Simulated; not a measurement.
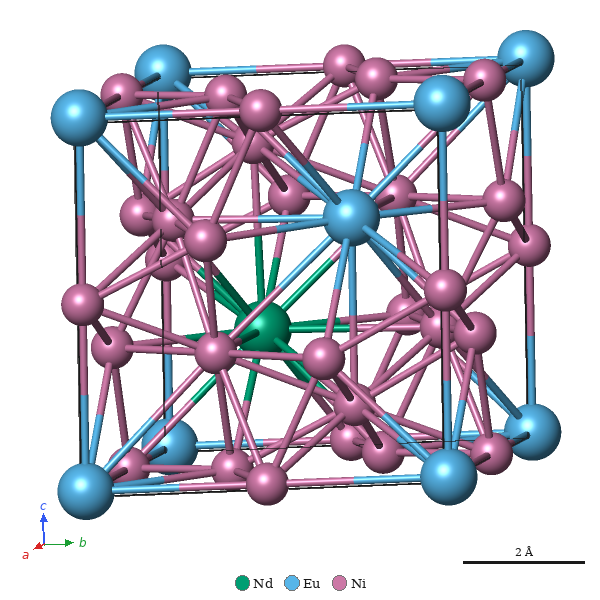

An orthographic ball-and-stick view of the structure, slightly off an axis. The lines enclose the supercell; boundary atoms appear with their images. The host is EuNi$_{5}$, in a cell of 18 sites, and the cell is neutral.

What defect is present?

Neodymium on an europium site (a substitutional impurity). It is bonded to 18 Ni at about 2.8 to 3.2 Å. Not all metal-metal contacts are counted.

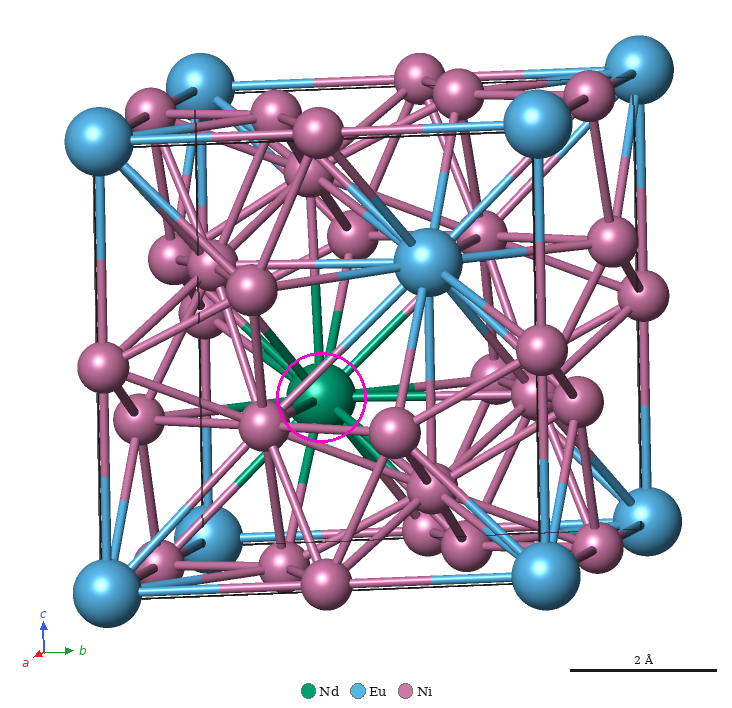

The same cell with a ring at the defect's site.

Its origin is a structure type filled with these elements by a generator (whether the compound takes this form wasn't checked), repeated into a supercell with a point defect put in. Earlier steps of the study, as a rule a relaxation of our own, may have changed the cell and positions, so they can lie some per cent off the listed ones. It was set up as input for a calculation with the program.

Timing: the PBE relaxation behind this (18 atoms in its input) was stopped at its time limit after 33 min of wall time on 8 threads of AMD EPYC 9R45 (Zen 5), with a peak memory of 11 GiB. The machine was shared, so the time is rough. The program was a development build.
